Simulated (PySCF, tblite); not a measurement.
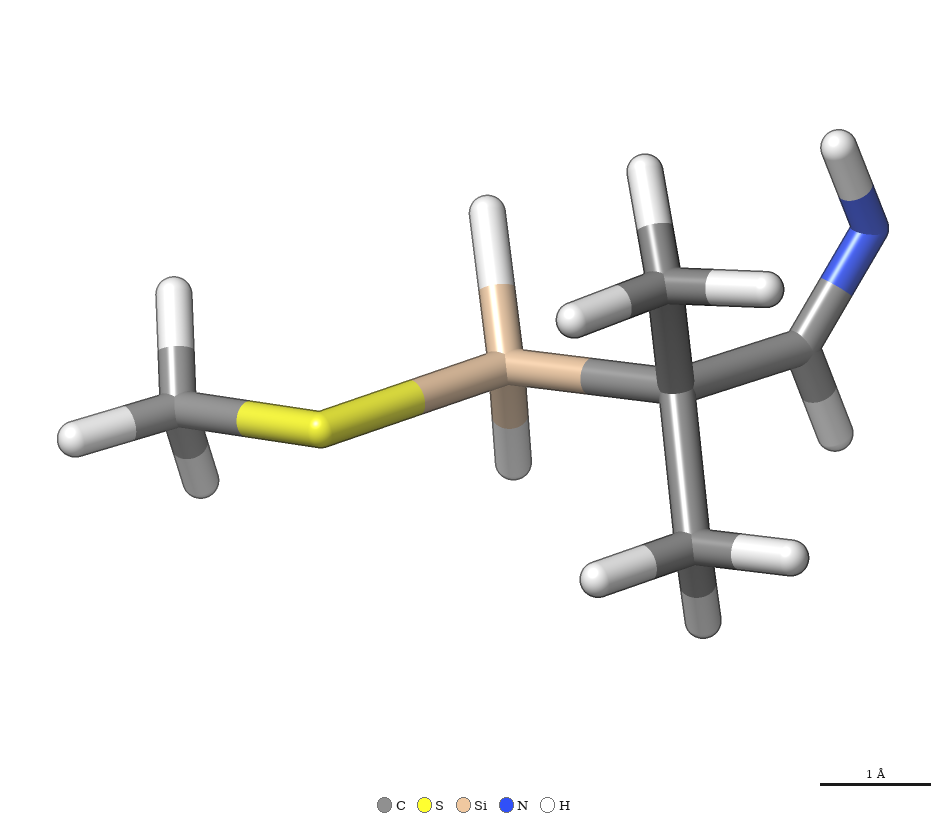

A stick model of a molecule. Every bond is drawn as one stick, whatever its order.

The computed structure is the end point of a GFN2-xTB optimisation. A GFN2-xTB frequency run at this geometry shows a minimum.

Question: Count the atoms of each element.

Answer: C5H13NSSi, 21 atoms: 5 carbon, 13 hydrogen, 1 nitrogen, 1 sulfur and 1 silicon.

Question: Name some functional groups or characteristic bonds that it holds.

Answer: Among them: imine, Si–H bond.

Question: How many bonds of each kind are drawn?

Answer: 10 C–H, 3 C–C, 2 Si–H, 1 N–H, 1 C–N, 1 C–Si, 1 S–Si, 1 C–S.

Question: What is its SMILES?

Answer: [H]/N=C\C(C)(C)[SiH2]SC

More results for the same structure follow; atom numbers are the same in all pictures, views and colours differ.

Symmetry

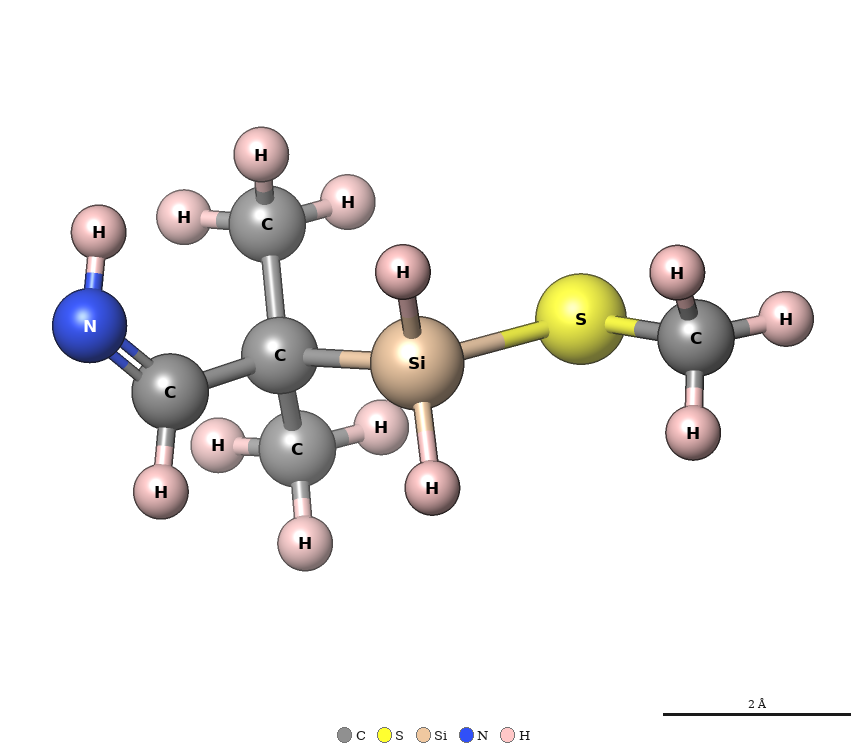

Distant atoms are faded towards the background colour. A GFN2-xTB frequency run at this geometry shows a minimum. Masses are those of the most abundant isotopes; constants are for the rigid equilibrium geometry.

Question: What kind of rotor is it, and what are its rotational constants in MHz?

Answer: An asymmetric top (C1): A = 2762, B = 762, C = 707 MHz. Ray's parameter κ is −0.95, close to the prolate limit.

Electronic properties

A GFN2-xTB frequency run at this geometry shows a minimum. Method: PBE0/pcSseg-1, gas phase (PySCF 2.14.0).

Question: Estimate the HOMO energy (Kohn–Sham orbital).

Answer: −6.95 eV.

Question: What is the LUMO energy (Kohn–Sham orbital)?

Answer: −0.43 eV.

Question: What is the dipole moment?

Answer: 2.00 D.

Quadrupole coupling

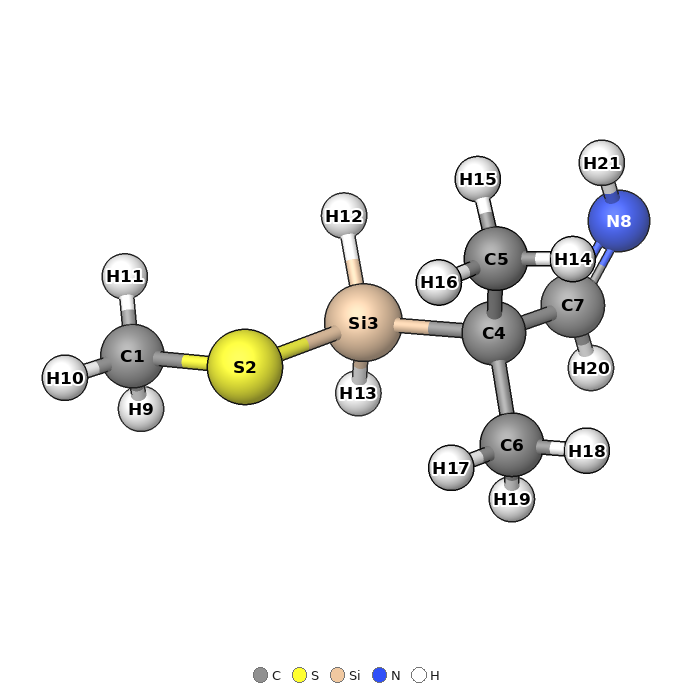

A GFN2-xTB frequency run at this geometry shows a minimum. Electric field gradients from the ground-state density, PBE0/pcSseg-1 (PySCF 2.14.0), non-relativistic apart from any core potentials.

Give the largest field-gradient component, the quadrupole coupling constant and the asymmetry for 33S at S2 (Q = −67.81 mb), 14N at N8 (Q = 20.44 mb), 2H at H9 (Q = 2.86 mb), 2H at H10 (Q = 2.86 mb).

| atom | V_zz (a.u.) | e²qQ/h (MHz) | η |
| --- | --- | --- | --- |
| S2 | −2.341 | 37.3 | 0.84 |
| N8 | −0.998 | −4.79 | 0.38 |
| H9 | 0.315 | 0.212 | 0.03 |
| H10 | 0.318 | 0.214 | 0.04 |

NMR shielding

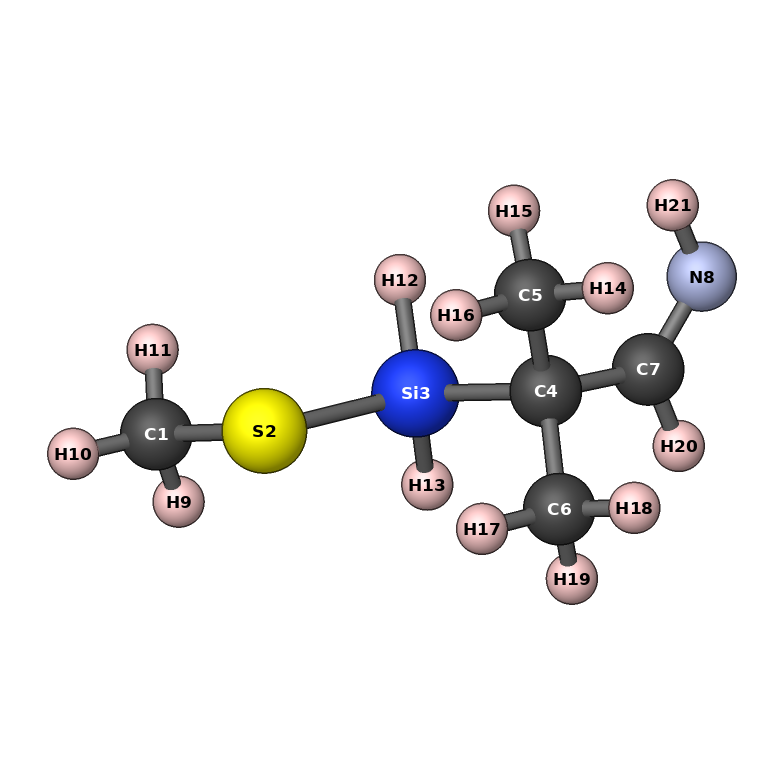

A GFN2-xTB frequency run at this geometry shows a minimum. Properties computed with GIAO PBE0/pcSseg-1 NMR shielding, non-relativistic, gas phase (PySCF 2.14.0). Principal shieldings σ11 ≤ σ22 ≤ σ33, span Ω = σ33 − σ11, skew κ = 3(σiso − σ22)/Ω.

Give the shielding tensors of the Si atoms.

```tsv
atom	σ11	σ22	σ33	σiso	Ω	κ
Si3	317.4	340.3	415.4	357.7	98.0	0.53
```

Shieldings and span in ppm.

The geometry is semi-empirical. Around Si such bond lengths and angles can be off by a tenth of an ångström or more and by several degrees, and values that hang on the shape move with them.

Wall time with 21 atoms in the input: PBE0/pcSseg-1 NMR shielding in PySCF, 50 s, on one thread of Arm Neoverse V1. Time covers all that its run computed. The hosts were shared with other jobs.
